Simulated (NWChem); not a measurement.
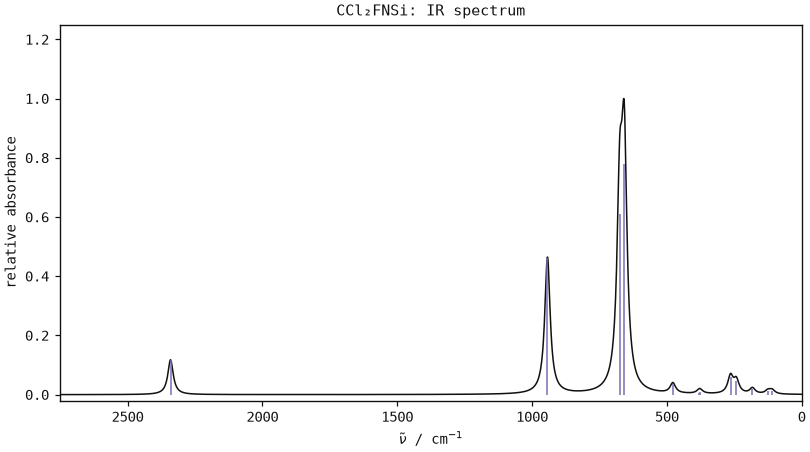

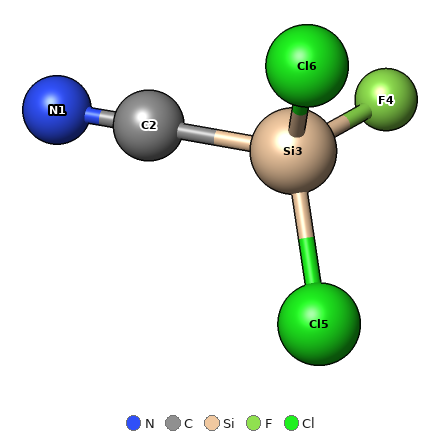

Infrared spectrum of CCl₂FNSi, SMILES N#C[Si](F)(Cl)Cl. Unscaled harmonic wavenumbers and double-harmonic intensities, B3LYP/def2-SVP with NWChem 7.3.0, at a geometry relaxed at this level, isolated molecule. Lorentzian lines of 24 cm⁻¹ full width. Close modes add up in the curve.

Which lines are the most intense?

Answer. 658.2 cm⁻¹ (244.6 km/mol), 675.0 cm⁻¹ (191.4 km/mol) and 943.0 cm⁻¹ (145.3 km/mol).

List the modes.

Answer.
```csv
cm⁻¹,km/mol
109.6,4.2
125.3,3.8
182.9,6.2
242.5,13.9
264.2,18.5
376.7,3.3
380.5,2.1
478.0,10.8
658.2,244.6
675.0,191.4
943.0,145.3
2340.8,36.9
```

Caveats: double-zeta basis.

Cost: the NWChem run behind this (6 atoms in its input) took 5.1 min (wall time) on one thread of Intel Xeon Platinum 8259CL (Skylake/Cascade Lake). Command: `nwchem ccl2fnsi.nw > ccl2fnsi.out`. The host was shared with other jobs.
